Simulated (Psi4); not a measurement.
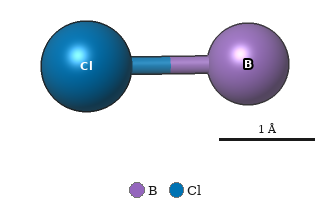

*The structure as given in the input (ball-and-stick view, seen at a tilt).*

## Single-point calculation of BCl (charge −1)

- system: BCl, charge −1, multiplicity 2
- method: MN15/6-311+G**, UKS (Psi4 1.11)

The geometry is that of the parent species in another charge or spin state. The geometry comes from this level: PBE0-D4/def2-TZVP.

**Input file (calc.inp)**
```
memory 1600 MB

molecule {
  -1 2
  B      0.00000000     0.00000000    -0.13163832
  Cl     0.00000000     0.00000000     3.11462770
  units bohr
  symmetry c1
}

set {
  basis 6-311+G**
  reference uks
  puream true
  scf_type pk
  dft_radial_points 35
  dft_spherical_points 110
  maxiter 100
}

energy_value, wavefunction = energy("mn15", return_wfn=True)
```

Hardware: 1 thread of Intel Xeon @ 2.70GHz, 189 GiB of memory available, shared host.

Run as:
```bash
psi4 -i calc.inp -o calc.out -n 1
```

**Log**
```
Psi4 1.11 release

   => Loading Basis Set <=

    Name: 6-311+G**
    Role: ORBITAL
    Keyword: BASIS

         ---------------------------------------------------------
                                   SCF
                              UKS Reference
                        1 Threads,   1525 MiB Core
         ---------------------------------------------------------

  ==> Geometry <==

    Molecular point group: c1
    Full point group: C_inf_v

    Geometry (in Bohr), charge = -1, multiplicity = 2:

       Center              X                  Y                   Z               Mass
    ------------   -----------------  -----------------  -----------------  -----------------
         B            0.000000000000     0.000000000000    -2.468959241827    11.009305360000
         CL           0.000000000000     0.000000000000     0.777306778173    34.968852682000

  Running in c1 symmetry.

  Rotational constants: A = ************  B =      0.68224  C =      0.68224 [cm^-1]
  Rotational constants: A = ************  B =  20452.99865  C =  20452.99865 [MHz]
  Nuclear repulsion =   26.183929313346905

  Charge       = -1
  Multiplicity = 2
  Electrons    = 23
  Nalpha       = 12
  Nbeta        = 11

  ==> Algorithm <==

  SCF Algorithm Type is PK.
  DIIS enabled.
  MOM disabled.
  Fractional occupation disabled.
  Guess Type is SAD.
  Energy threshold   = 1.00e-06
  Density threshold  = 1.00e-06
  Integral threshold = 1.00e-12

  ==> Primary Basis <==

  Basis Set: 6-311+G**
    Blend: 6-311+G**
    Number of shells: 24
    Number of basis functions: 52
    Number of Cartesian functions: 54
    Spherical Harmonics?: true
    Max angular momentum: 2

  ==> DFT Potential <==

   => LibXC <=

    Version 7.1.2

   => Composite Functional: MN15 <=

   MN15 Hybrid Meta-GGA Exchange-Correlation Functional

    Deriv               =              1
    GGA                 =           TRUE
    Meta                =           TRUE

    Exchange Hybrid     =           TRUE
    MP2 Hybrid          =          FALSE

   => Exchange Functionals <=

    1.0000   XC_HYB_MGGA_X_MN15

   => Exact (HF) Exchange <=

    0.4400               HF

   => Correlation Functionals <=

    1.0000   XC_MGGA_C_MN15

   => LibXC Density Thresholds  <==

    XC_MGGA_C_MN15:  1.00E-15
    XC_HYB_MGGA_X_MN15:  1.00E-15

   => Molecular Quadrature <=

    Radial Scheme          =       TREUTLER
    Pruning Scheme         =           NONE
    Nuclear Scheme         =       TREUTLER

    Blocking Scheme        =         OCTREE
    BS radius alpha        =              1
    Pruning alpha          =              1
    Radial Points          =             35
    Spherical Points       =            110
    Total Points           =           7673
    Total Blocks           =             96
    Max Points             =            255
    Max Functions          =             52
    Weights Tolerance      =       1.00E-15

  ==> Integral Setup <==

  Using in-core PK algorithm.
   Calculation information:
      Number of atoms:                   2
      Number of AO shells:              24
      Number of primitives:             45
      Number of atomic orbitals:        54
      Number of basis functions:        52

      Integral cutoff                 1.00e-12
      Number of threads:                 1

  Performing in-core PK
  Using 1900262 doubles for integral storage.
  We computed 45118 shell quartets total.
  Whereas there are 45150 unique shell quartets.

  ==> DiskJK: Disk-Based J/K Matrices <==

    J tasked:                  Yes
    K tasked:                  Yes
    wK tasked:                  No
    Memory [MiB]:             1118
    Schwarz Cutoff:          1E-12

  Cached 100.0% of DFT collocation blocks in 0.026 [GiB].

  Minimum eigenvalue in the overlap matrix is 4.9571298723E-03.
  Reciprocal condition number of the overlap matrix is 1.0855486302E-03.
    Using symmetric orthogonalization.

  ==> Pre-Iterations <==

  SCF Guess: Superposition of Atomic Densities via on-the-fly atomic UHF (no occupation information).

   -------------------------
    Irrep   Nso     Nmo
   -------------------------
     A         52      52
   -------------------------
    Total      52      52
   -------------------------

  ==> Iterations <==

                        Total Energy        Delta E     RMS |[F,P]|

   @UKS iter SAD:  -484.49071981066135   -4.84491e+02   0.00000e+00
   @UKS iter   1:  -484.73028886050440   -2.39569e-01   7.27647e-03 DIIS/ADIIS
   @UKS iter   2:  -484.73217133610314   -1.88248e-03   7.41222e-03 DIIS/ADIIS
   @UKS iter   3:  -484.84345075981685   -1.11279e-01   1.07802e-03 DIIS/ADIIS
   @UKS iter   4:  -484.84663394800754   -3.18319e-03   3.54034e-04 DIIS/ADIIS
   @UKS iter   5:  -484.84696872239203   -3.34774e-04   1.42644e-04 DIIS/ADIIS
   @UKS iter   6:  -484.84703690892377   -6.81865e-05   5.06903e-05 DIIS
   @UKS iter   7:  -484.84704899940255   -1.20905e-05   1.22153e-05 DIIS
   @UKS iter   8:  -484.84705024261393   -1.24321e-06   3.38121e-06 DIIS
   @UKS iter   9:  -484.84705034266284   -1.00049e-07   7.95656e-07 DIIS
  Energy and wave function converged.

  ==> Post-Iterations <==

   Electrons on quadrature grid:
      Nalpha   =   11.9998515615 ; deviation = -1.484e-04
      Nbeta    =   10.9998405651 ; deviation = -1.594e-04
      Ntotal   =   22.9996921266 ; deviation = -3.079e-04

   @Spin Contamination Metric:   5.193949675E-03
   @S^2 Expected:                7.500000000E-01
   @S^2 Observed:                7.551939497E-01
   @S   Expected:                5.000000000E-01
   @S   Observed:                5.000000000E-01

    Orbital Energies [Eh]
    ---------------------

    Alpha Occupied:

       1A   -100.193030     2A     -9.019623     3A     -7.041649
       4A     -7.038098     5A     -7.035324     6A     -6.524412
       7A     -0.699045     8A     -0.327436     9A     -0.219326
      10A     -0.217882    11A     -0.071848    12A      0.063951

    Alpha Virtual:

      13A      0.157840    14A      0.172376    15A      0.198050
      16A      0.198746    17A      0.224759    18A      0.246511
      19A      0.273516    20A      0.276154    21A      0.329945
      22A      0.374167    23A      0.561352    24A      0.575702
      25A      0.595118    26A      0.663028    27A      0.670579
      28A      0.672944    29A      0.712481    30A      0.870141
      31A      0.882576    32A      0.968718    33A      0.973874
      34A      1.098627    35A      1.121850    36A      1.126010
      37A      1.303946    38A      1.398216    39A      1.414034
      40A      1.672657    41A      1.950144    42A      2.027750
      43A      2.287887    44A      2.416480    45A      2.418764
      46A      2.581005    47A      9.837836    48A     13.681226
      49A     25.420856    50A     25.421556    51A     25.783985
      52A    208.434740

    Beta Occupied:

       1A   -100.192675     2A     -9.019098     3A     -7.041509
       4A     -7.037863     5A     -7.034347     6A     -6.520496
       7A     -0.695018     8A     -0.315418     9A     -0.217116
      10A     -0.208771    11A     -0.045735

    Beta Virtual:

      12A      0.163103    13A      0.176374    14A      0.180687
      15A      0.198941    16A      0.236012    17A      0.249814
      18A      0.250181    19A      0.273121    20A      0.278932
      21A      0.325011    22A      0.389151    23A      0.571319
      24A      0.600040    25A      0.632674    26A      0.666608
      27A      0.670742    28A      0.681088    29A      0.739785
      30A      0.881425    31A      0.898731    32A      1.000743
      33A      1.005116    34A      1.100326    35A      1.156970
      36A      1.163049    37A      1.308350    38A      1.409031
      39A      1.439812    40A      1.661032    41A      2.016278
      42A      2.104854    43A      2.264528    44A      2.416285
      45A      2.430939    46A      2.581891    47A      9.838666
      48A     13.703618    49A     25.420470    50A     25.431545
      51A     25.781051    52A    208.435765

    Final Occupation by Irrep:
              A
    DOCC [    11 ]
    SOCC [     1 ]
    NA   [    12 ]
    NB   [    11 ]

  @UKS Final Energy:  -484.84705034266284

   => Energetics <=

    Nuclear Repulsion Energy =             26.1839293133469049
    One-Electron Energy =                -724.5156103397868037
    Two-Electron Energy =                 231.8822284958307591
    DFT Exchange-Correlation Energy =     -18.3975978120536823
    Empirical Dispersion Energy =           0.0000000000000000
    VV10 Nonlocal Energy =                  0.0000000000000000
    Total Energy =                       -484.8470503426628397

  UHF NO Occupations:
  HONO-2 :   10  A 1.9997117
  HONO-1 :   11  A 1.9979649
  HONO-0 :   12  A 1.0000000
  LUNO+0 :   13  A 0.0020351
  LUNO+1 :   14  A 0.0002883
  LUNO+2 :   15  A 0.0002108
  LUNO+3 :   16  A 0.0000599

Computation Completed

Properties will be evaluated at   0.000000,   0.000000,   0.000000 [a0]

Properties computed using the SCF density matrix

 Multipole Moments:

 ------------------------------------------------------------------------------------
     Multipole            Electronic (a.u.)      Nuclear  (a.u.)        Total (a.u.)
 ------------------------------------------------------------------------------------

 L = 1.  Multiply by 2.5417464519 to convert [e a0] to [Debye]
 Dipole X            :          0.0000000            0.0000000            0.0000000
 Dipole Y            :         -0.0000000            0.0000000           -0.0000000
 Dipole Z            :          1.9599681            0.8694190            2.8293871
 Magnitude           :                                                    2.8293871

 ------------------------------------------------------------------------------------

	total time  =          2 seconds =       0.03 minutes

    Psi4 run time: 0:00:01.88
```

**Key numbers**

```csv
quantity,value
outcome,converged
total energy,−484.847050 hartree
basis functions,52
⟨S²⟩,0.755
wall time,3.9 s
peak memory,0.23 GiB
```

**Notes**

The record of the run, not the program, notes: unbound anion.
